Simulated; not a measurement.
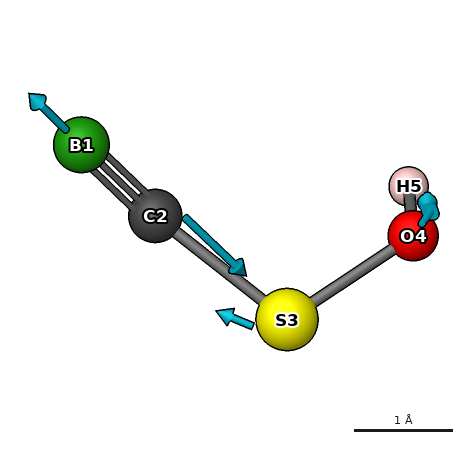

Arrows show the forces on the atoms, 0.1 Å of arrow for 1 eV/Å; forces under a tenth of the largest aren't drawn. Level of theory: PBE-D4/def2-TZVPP.

> On which atom is the force largest, and how large is it?

On C2: 9.93 eV/Å.

> Along which bond is the force strongest?

B1–C2, now 1.297 Å: the forces push its atoms apart, so a first step downhill lengthens it.

List the force components in the frame of the picture (x right, y up, z towards the viewer), in eV/Å.

```csv
atom,Fx,Fy,Fz
B1,−3.98,3.89,4.18
C2,6.46,−6.16,−4.35
S3,−3.97,1.66,0.45
O4,1.55,2.17,−3.52
H5,−0.06,−1.56,3.24
```

Run time: the PBE-D4/def2-TZVPP run behind this (5 atoms in its input) took 2 s of wall time on 4 threads (processor not recorded). The program was a development build.
